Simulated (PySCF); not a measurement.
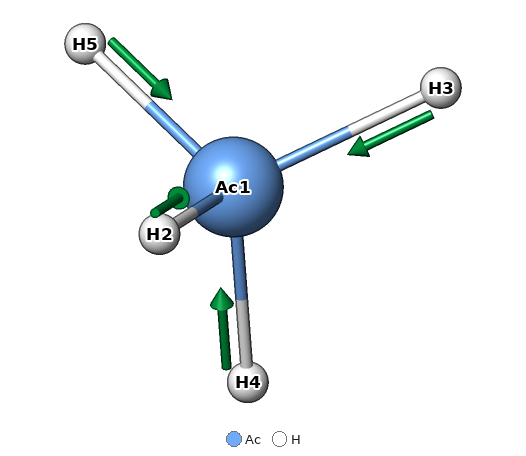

The arrows show one normal mode. The species has charge −1 and is a spin singlet. Harmonic vibrations computed with RKS-based PBE0, Ac Stuttgart RSC 1997 with ECP60, H def2-TZVP; scalar-relativistic core potentials; density fitting (PySCF 2.14.0) at a stationary point of the same level.

**What kind of motion is it?**

Mostly in-phase stretching of 4 Ac–H bonds.

**Estimate its harmonic wavenumber.**

1217 cm⁻¹, symmetry a1 in Td, infrared intensity 0.0 km/mol; it is mode 9 of 9 counted from the lowest.

The search tried a few shapes and spins; others may lie lower.

Cost: the PySCF run behind this (5 atoms in its input) needed 28 s on 4 threads of AMD EPYC 7B13 (Zen 3). The host was shared, so the time is rough.
